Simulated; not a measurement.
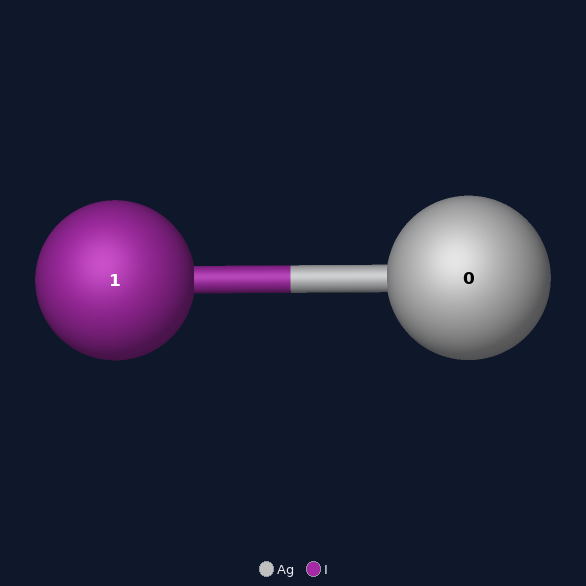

The picture shows the input geometry. Atoms are numbered from 0, in the order of the input.

The calculation was set up as follows.

```yaml
crystal:
  periodic: [false, false, false]
  atoms:
    - {symbol: Ag, position_ang: [-0.000000, 0.000000, -0.010353]}
    - {symbol: I, position_ang: [0.000000, -0.000000, 2.554974]}
basis:
  gaussian: {orbitals: def2-SVP}
hamiltonian: {xc: {name: revPBE}, dispersion: d3bj}
md: {timestep: 0.5 fs, n_steps: 20, ensemble: nvt_langevin, temperature: 1000, initial_velocities: maxwell_boltzmann, friction: 0.01, seed: 431}
```

It was started with:

```sh
dft run in.yaml --threads 4 --pin off --events-out ev --progress --plain --max-ram 10444MiB
```

What the program printed (its end):

```
mean field -12103.54718350 eV, -444.7971549147 hartree, gradient 3.0e-5 eV, S^2 0.000000; 0 other end points of the search recorded, 0 dependent functions left out
the calculation of the forces begins
reference -12103.54722657 eV, -444.7971564974 hartree; 22, 22 occupied and 35, 35 virtual orbitals, 598 factors
598 factors; their error is unknown
mean field -12103.54718350 eV, -444.7971549147 hartree, gradient 3.0e-5 eV, S^2 0.000000; 1 other end points of the search recorded, 0 dependent functions left out
the calculation of the forces begins
reference -12103.54722657 eV, -444.7971564974 hartree; 22, 22 occupied and 35, 35 virtual orbitals, 598 factors
md step    20: t =    10.00 fs  T =   542.8 K  F+E_penalty+E_count = -12103.63507684 eV  E_kin = 0.140335 eV  (26 SCF iters)
Total energy: -12103.63511990 eV, -444.8003865179 hartree
Atom 0 at     0.033112     0.003680    -0.033848 Å, force     0.000027     0.000008    -0.001440 eV/Å
Atom 1 at    -0.016605    -0.009915     2.571243 Å, force    -0.000027    -0.000008     0.001440 eV/Å
Dipole moment:     0.016944     0.004633    -0.887843 e Å
```

The run converged.

The calculation behind this (2 atoms in its input) took 10 s on 4 threads of Intel Xeon Platinum 8259CL. The host was shared, and the program was a development build.
